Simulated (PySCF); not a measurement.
# Run report: C$_{4}$H$_{7}$ClS, excited-state calculation

C$_{4}$H$_{7}$ClS, computed with TDA KT2/def2-SVPD, vertical, gas phase, core orbitals frozen in the response (PySCF 2.14.0).

The geometry comes from this level: GFN2-xTB. It belongs to a series of runs on one base structure; here: KT2/def2-SVPD; 12 states, TDA; conv 1e-08.

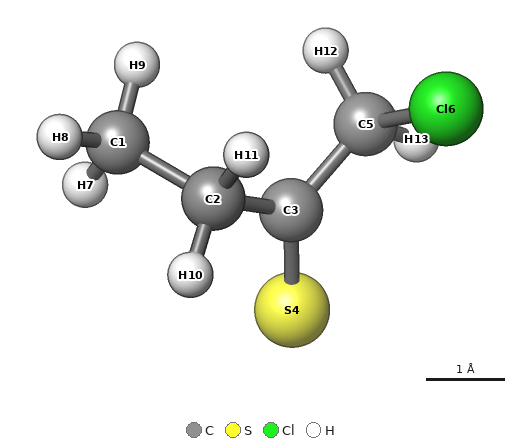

*The structure as given in the input (ball-and-stick view, seen at a tilt; atoms are numbered from 1 in the order of the input).*

**Input file**
```
{"job": {"kind": "uv", "xc": "KT2", "basis": "def2-SVPD", "nstates": 12, "ntriplets": 0, "tda": true, "scf": {"conv": 1e-08}}, "charge": 0, "multiplicity": 1}
C     -1.582562     0.415684    -0.382033
C     -0.582856    -0.730798    -0.181356
C      0.803568    -0.242560    -0.437640
S      1.473970    -0.290731    -1.914699
C      1.547058     0.366972     0.701683
Cl     1.808888    -0.858087     1.990471
H     -1.493696     0.815145    -1.389433
H     -2.595201     0.049049    -0.239088
H     -1.400299     1.218193     0.328598
H     -0.818591    -1.529419    -0.885659
H     -0.665532    -1.113067     0.837481
H      0.973178     1.173886     1.162133
H      2.527686     0.726220     0.391814
```

The first line tells a small driver script what to run in PySCF; the rest is the geometry in Å.

Machine: 1 CPU thread, shared host.

Launch command:
```bash
OMP_NUM_THREADS=1 python <driver script> task.json out
```

**What the program printed**
```
final grid: 105928 points
cycle   1  E = -1023.8835801273  dE =  4.368e-01  |g| = 4.091e-01  |ddm| = 6.056e+00
cycle   2  E = -1023.8323961049  dE =  5.118e-02  |g| = 5.965e-01  |ddm| = 1.898e+00
cycle   3  E = -1023.9229633522  dE = -9.057e-02  |g| = 1.911e-01  |ddm| = 9.931e-01
cycle   4  E = -1023.9329297958  dE = -9.966e-03  |g| = 6.225e-02  |ddm| = 3.664e-01
cycle   5  E = -1023.9340607583  dE = -1.131e-03  |g| = 1.449e-02  |ddm| = 1.211e-01
cycle   6  E = -1023.9341200312  dE = -5.927e-05  |g| = 3.868e-03  |ddm| = 4.058e-02
cycle   7  E = -1023.9341243974  dE = -4.366e-06  |g| = 1.208e-03  |ddm| = 1.033e-02
cycle   8  E = -1023.9341248438  dE = -4.464e-07  |g| = 2.720e-04  |ddm| = 2.521e-03
cycle   9  E = -1023.9341248633  dE = -1.951e-08  |g| = 7.123e-05  |ddm| = 6.539e-04
cycle  10  E = -1023.9341248648  dE = -1.544e-09  |g| = 1.752e-05  |ddm| = 2.416e-04
converged SCF energy = -1023.9341248648

Static polarisability (au): isotropic 88.967, principal 70.592 90.588 105.721

Singlet excitations
state   eV       nm        f      main configurations
  1   2.3607    525.2   0.00081   H->L 1.00
  2   4.1449    299.1   0.00090   H-2->L 0.56, H-1->L 0.43
  3   4.3671    283.9   0.01070   H-3->L 0.85
  4   4.9626    249.8   0.02129   H->L+1 0.92
  5   5.3876    230.1   0.02118   H-4->L 0.50, H->L+2 0.33
  6   5.4247    228.6   0.01120   H->L+2 0.62, H-4->L 0.37
  7   5.8222    213.0   0.04062   H-5->L 0.88
  8   5.8745    211.1   0.26838   H-1->L 0.23, H-2->L 0.17, H-4->L 0.11
  9   6.2819    197.4   0.01618   H->L+3 0.83, H->L+4 0.14
 10   6.5067    190.5   0.04462   H->L+5 0.54, H->L+4 0.26, H-6->L 0.12
 11   6.5621    188.9   0.00048   H->L+4 0.45, H->L+5 0.33, H->L+3 0.09
 12   6.6211    187.3   0.05957   H-6->L 0.62, H->L+4 0.10
```

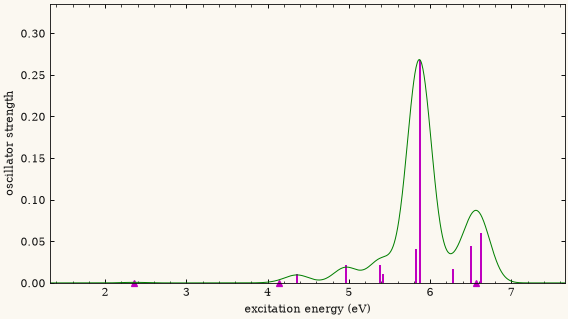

*Computed excitations as sticks (degenerate states added up, dark ones marked on the axis), with a Gaussian envelope of 0.35 eV full width at half maximum, scaled to the tallest.*

Of the 12 states the lowest lies at 2.36 eV (f = 0.001); the strongest line is at 5.87 eV, or 211 nm (f = 0.268).

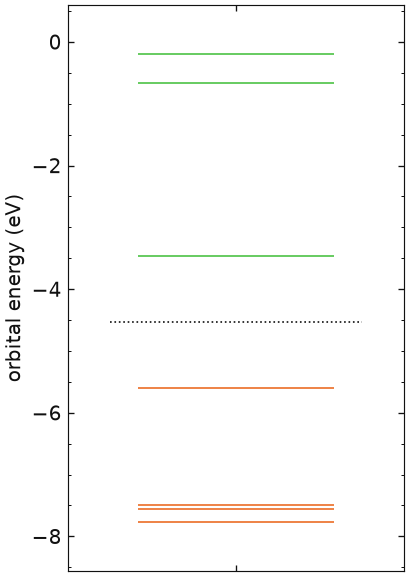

*Orbital energies near the frontier; the dotted line parts filled from empty levels, and levels within 0.02 eV of each other stand side by side.*

Highest filled −5.60 eV, lowest empty −3.47 eV, 2.13 eV apart.

**Summary**

```json
{"quantity": "outcome", "value": "converged"}
{"quantity": "total energy", "value": "−1023.934125 hartree"}
{"quantity": "HOMO", "value": "−5.60 eV"}
{"quantity": "LUMO", "value": "−3.47 eV"}
{"quantity": "dipole moment", "value": "2.28 D"}
{"quantity": "mean polarisability", "value": "88.97 a.u."}
{"quantity": "lowest excitation", "value": "2.36 eV"}
{"quantity": "wall time", "value": "24 s"}
{"quantity": "peak memory", "value": "0.57 GiB"}
```

**Remarks**

Settings chosen away from the usual ones: KT2/def2-SVPD; 12 states, TDA; conv 1e-08.

Hardware: one thread of Arm Neoverse V1. The machine was shared with other jobs.
